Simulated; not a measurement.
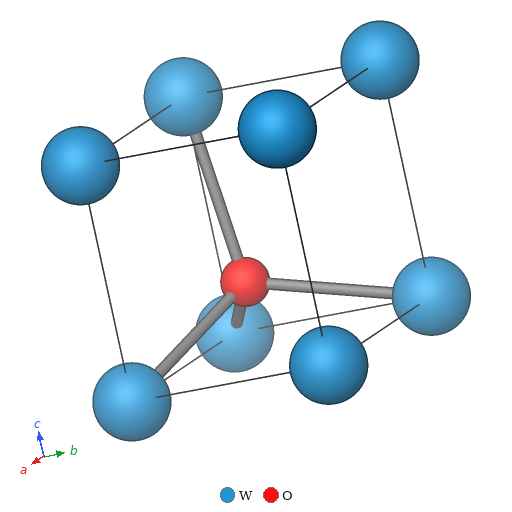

System: WO, space group F-43m (No. 216) (cell built by us, not taken from a database). The picture shows the cell.

Input of the run:
```
crystal:
  lattice:
    - [0.0, 2.3991320505, 2.3991320505]
    - [2.3991320505, 0.0, 2.3991320505]
    - [2.3991320505, 2.3991320505, 0.0]
  atoms:
    - { symbol: W, position: [0.0, 0.0, 0.0], spin: 1.0 }
    - { symbol: O, position: [0.25, 0.25, 0.25] }
basis:
  ecutwfc: 500
kpoints:
  mp_grid: { grid: [10, 10, 10] }
hamiltonian:
  xc: r2scan
  hubbard: { sites: [{ species: W, l: d, u_eff: 6.2 }] }
scf:
  occupations: { method: fermi_dirac, width: 0.05 }
output:
  forces: true
  stress: true
  eigenvalues: true
  populations: true
  eigenstates:
    nscf_kmesh: { grid: [8, 8, 8] }
    top_band: c20
    exchange_couplings: { magnetic: [{ species: W }] }
magnetization:
  spin_polarized: true
```

Launched with:
```bash
dft run input.yaml --threads 1 --pin off --max-ram 2560MiB --backend cpu --events-out ev --progress --plain --runs-dir out
```

Method: Heisenberg couplings about the collinear state by the magnetic force theorem, E = - sum over ordered pairs of J e_i.e_j with unit vectors, positive J parallel, temperatures for classical moments in the order of the favoured wave vector, atoms from 1; plane waves, PAW. Level: r2SCAN, collinear spin. Hubbard U_eff: W 6.2 eV. The state reached is ferromagnetic.

- cell charge: 0 e
- exact exchange fraction: 0
- potentials: PAW default
- wave cutoff: 500 eV
- k mesh: 10x10x10
- k shift: none
- occupation rule: Fermi–Dirac
- occupation width: 0.05 eV
- coupling k mesh: 8x8x8

Describe the result: the exchange couplings J of atom 1 (W) to its nearest 7 shells of magnetic neighbours. The cases: 3.39 Å; 4.80 Å; 5.88 Å; 6.79 Å; 7.59 Å; 8.31 Å; 8.98 Å.

The nearest shell has J = −7.28 meV, which favours antiparallel moments; the mean-field ordering temperature is about 260 K. The least value, −7.275 meV, is that of 3.39 Å, and the largest, 0.256 meV, that of 5.88 Å. The partner atom is 1 in every case.

```tsv
neighbour shell	exchange coupling J (meV)	number of such neighbours	partner atom
3.39 Å	-7.275	12	1
4.80 Å	-0.084	6	1
5.88 Å	0.256	24	1
6.79 Å	-0.570	12	1
7.59 Å	0.003	24	1
8.31 Å	0.167	8	1
8.98 Å	0.037	48	1
```

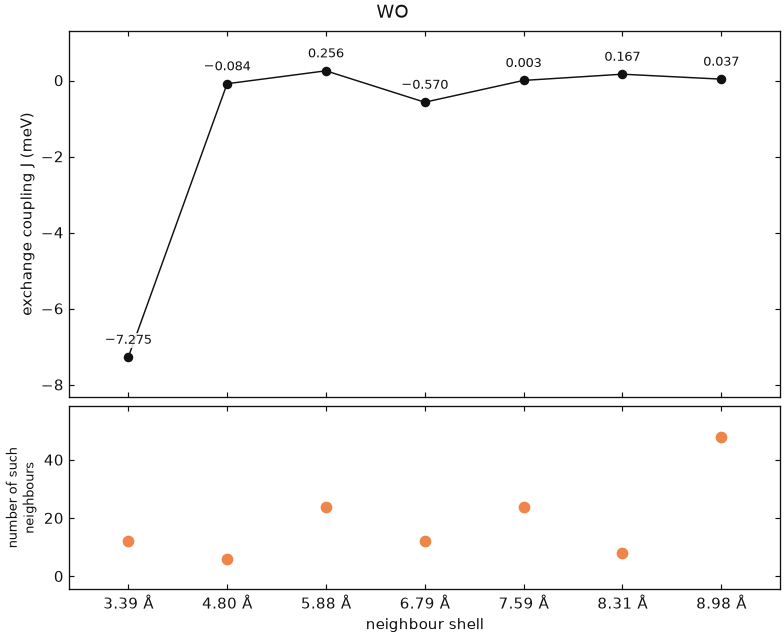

Keep in mind: a known weakness of the program can leave such a cell on a higher state; not tested for a lower state; the couplings favour another order; the state may not be the lowest.

Run time: the run behind this (2 atoms in its input) took 5.1 min on one thread of Intel Xeon at 2.5 GHz (Skylake/Cascade Lake), with a peak memory of 1.4 GiB. The host was shared, and the program was a development build.
